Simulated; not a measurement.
# C2H3GaZn: what the fields show

Input file:

```
crystal:
  periodic: [false, false, false]
  atoms:
    - {symbol: C, position_ang: [-0.944391, 2.656943, -0.151546]}
    - {symbol: C, position_ang: [0.067049, 2.759761, -1.025235]}
    - {symbol: Ga, position_ang: [-2.210129, 4.267346, -0.057662]}
    - {symbol: Zn, position_ang: [-4.574391, 2.617706, 0.176323]}
    - {symbol: H, position_ang: [-0.995731, 1.731988, 0.435062]}
    - {symbol: H, position_ang: [0.819259, 1.978744, -1.179248]}
    - {symbol: H, position_ang: [0.202061, 3.650620, -1.651634]}
basis:
  gaussian:
    orbitals: def2-TZVPD
output:
  forces: true
  orbitals: {seedname: orbitals}
hamiltonian:
  xc: {name: PBE0}
```

Command:

```sh
dft run input.yaml --threads 2 --pin off --max-ram 4350MiB --events-out events.jsonl --progress --plain --runs-dir runs
```

Geometry: PBE0-D3(BJ)/pcseg-1.

These are results of isolated molecule in a Gaussian basis; Kohn-Sham density functional theory, functional PBE0, not measurements.

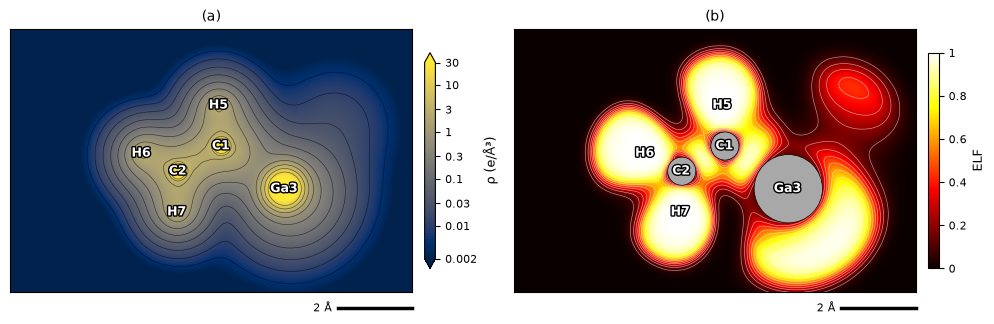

Figure 1. (a) electron density; (b) electron localisation function on the plane of atoms C1, C2 and H6. Grey discs cover the atomic cores in the ELF map.

> What does the map show?

The plane passes through C, Ga and H nuclei. C–C (1.34 Å): the density is about 2.3 e/Å³ at the midpoint; the ELF peaks at about 0.90 between the atoms; a short, multiple covalent bond. C–Ga (2.05 Å): the density is about 0.68 e/Å³ at the midpoint; the ELF peaks at about 0.95 in the valence shell of C, 0.7 Å from its nucleus, and is about 0.55 at the midpoint. C–H (1.10 Å): the density is about 2 e/Å³ at the midpoint; the ELF climbs to about 1 towards the hydrogen, as it does in any bond to H: an ordinary covalent bond to hydrogen.

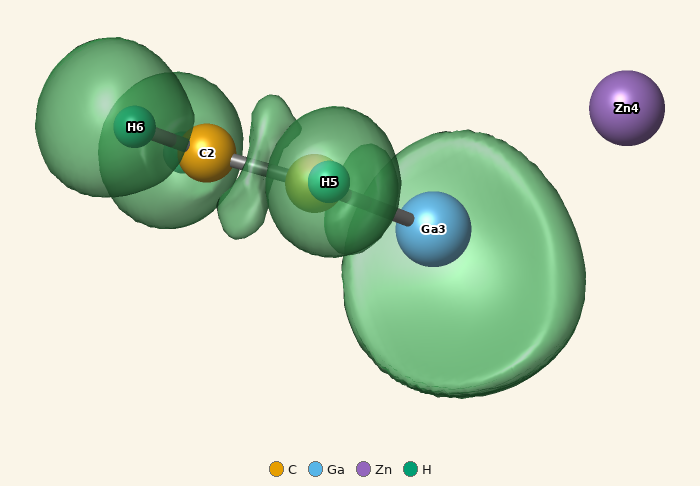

Figure 2. Isosurface of the electron localisation function at 0.85 (green), seen from one side. Only the valence region is drawn (cores and ρ < 0.01 e/Å³ removed).

> Identify the bonds, lone pairs and shells in this picture.

At this value the surface marks out one region between bonded C–C atoms (shared pairs), three regions around hydrogen nuclei, one lobe of the valence shell of C pointing towards Ga (polar bonds) and one lobe on Ga, pointing away from the bonds (lone pairs).

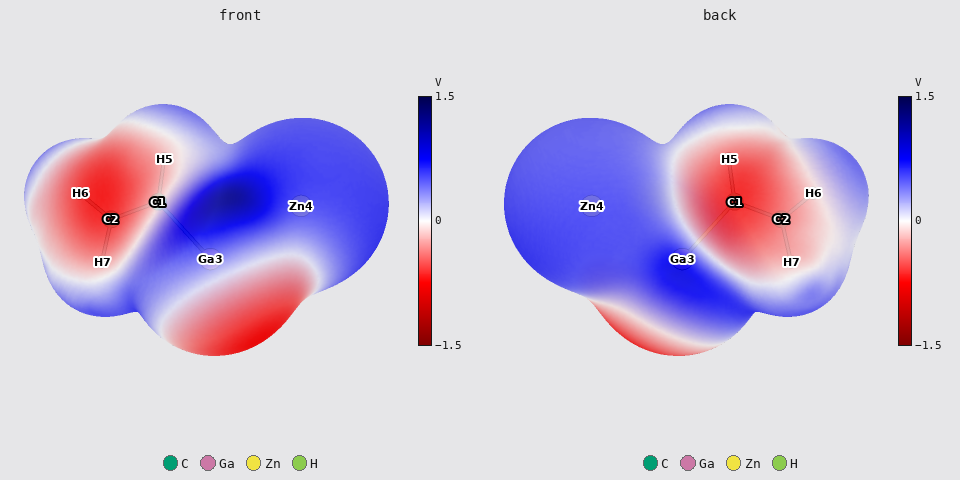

Figure 3. The molecular electrostatic potential painted on the density surface at 0.001 e/bohr³, seen from the front and from behind; the colour scale runs from red (negative) to blue (positive).

> Which sites attract a positive test charge, and which a negative one?

A positive charge is drawn to the negative regions and a negative charge to the positive ones. The most negative region (about −0.7 V) lies over C1 and C2, the most positive (about +1.1 V) over Ga3.

> What dipole moment does the calculation give?

Its dipole moment is 1.11 D.

Timing: the run behind this (7 atoms in its input) took 15 s (wall time) on 2 threads of Intel Xeon at 2.5 GHz (Skylake/Cascade Lake). The host was shared, and the program was a development build.
